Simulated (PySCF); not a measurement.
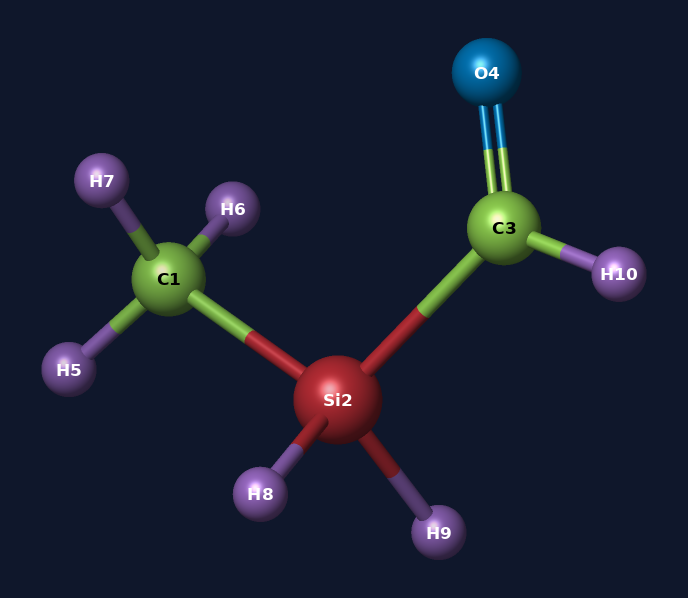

The computed structure is the end point of a PBE0-D3(BJ)/def2-SVP optimisation. No frequency run is at hand to confirm it as a minimum. Method: delta-SCF UKS PBE, pcX-2 on the ionised atom, pcseg-1 elsewhere, spin-free X2C (PySCF 2.14.0).

Give the core-electron binding energies (to vacuum; p and d levels without spin–orbit splitting) of C1 1s, Si2 1s, Si2 2p, C3 1s, O4 1s.

```tsv
atom	level	binding energy (eV)
C1	1s	289.7
Si2	1s	1843.2
Si2	2p	106.3
C3	1s	292.2
O4	1s	537.4
```

The PySCF run behind this (10 atoms in its input) took 12 s of wall time on one thread of Arm Neoverse V1, with a peak memory of 0.47 GiB. The host was shared with other jobs.
